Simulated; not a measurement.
# Lattice vibrations of GeF along high-symmetry lines

A single layer of GeF with a hexagonal cell, 4.1 Å from its lowest to its highest nuclei, a = 4.292 Å in the plane. The phonons were computed with PBE by density-functional perturbation theory on 3 × 3 × 1 wavevectors (a plane-wave cutoff of 420 eV and 9 × 9 × 1 k-points). Acoustic and optical branches have colours of their own. The density of states beside it is slightly smoothed.

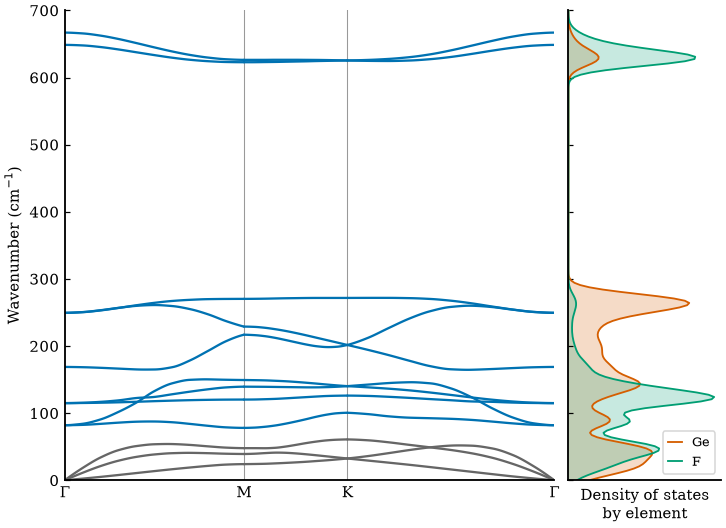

## Questions

1. What is the widest gap in the spectrum on these lines?
2. What is the highest frequency on the path, in cm⁻¹ and in THz?
3. How many atoms does the primitive cell hold, judging by the number of branches?

## Answers

1. It runs from 272 to 623 cm⁻¹, with ten branches below it.
2. 667 cm⁻¹, which is 19.99 THz.
3. Four: there are 12 branches, three for each atom.

Under the gap Ge carries about 55 % of the kinetic energy, over it F carries about 80 %.

The run (DFPT phonons, PBE, GeF, 4 atoms, k-mesh 9×9×1, cutoff 420 eV, q-mesh 3×3×1) took 4.1 min on 8 threads of Arm Neoverse V1, shared host.
